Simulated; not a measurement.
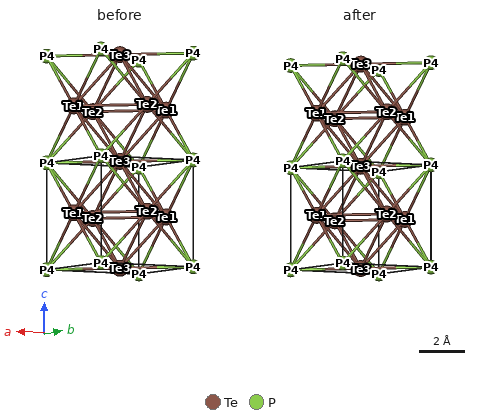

The structure of solid Te₃P (built on the Cu3Au (L1_2)_221 type) (coarse preliminary run) before (left) and after (right) a relaxation, at one scale.

A ball-and-stick model of the cell of the calculation, repeated 1 × 1 × 2 with one cell outlined, seen from a free direction.

Case: Cu3Au (L1_2) type (Pm-3m, No. 221).

Theory: DFT PBE, scalar-relativistic, plane waves, PAW. Settings: plane-wave cutoff 420 eV; k-point mesh 4 × 4 × 4; occupations gaussian; smearing width 0.1 eV; no spin polarisation; cell and atoms relaxed; force threshold 0.04 eV/Å; at most 70 steps.

### What changed between the two?

No atom moves by more than 0.005 Å relative to the cell. Cell: a = b = c 4.839 → 4.629 Å (−4.3 %). Volume −12.5 %. Among the contacts that change: Te1–P4 3.422 → 3.273 Å, Te1–Te2 3.422 → 3.273 Å. The space group stays Pm-3m (No. 221). After 2 accepted moves (3 points after the start) the energy has fallen by 77.6 meV per atom. All forces vanish by symmetry, so only the cell relaxes. The pressure goes from −5.80 to −0.30 GPa. At 1 point the geometry stayed and the basis and grid were re-selected for the new cell (energy shift of 0.6 meV per atom at most each time).

Time and hardware: the PBE cell relaxation behind this (4 atoms in its input) took 7.7 s on one thread of Arm Neoverse V2, with a peak memory of 0.36 GiB. Launch command: `dft run input.yaml --threads 1 --pin off --max-ram 2560MiB --backend cpu --events-out ev --progress --plain --runs-dir out`. The host was shared, so the time is rough. The program was a development build.
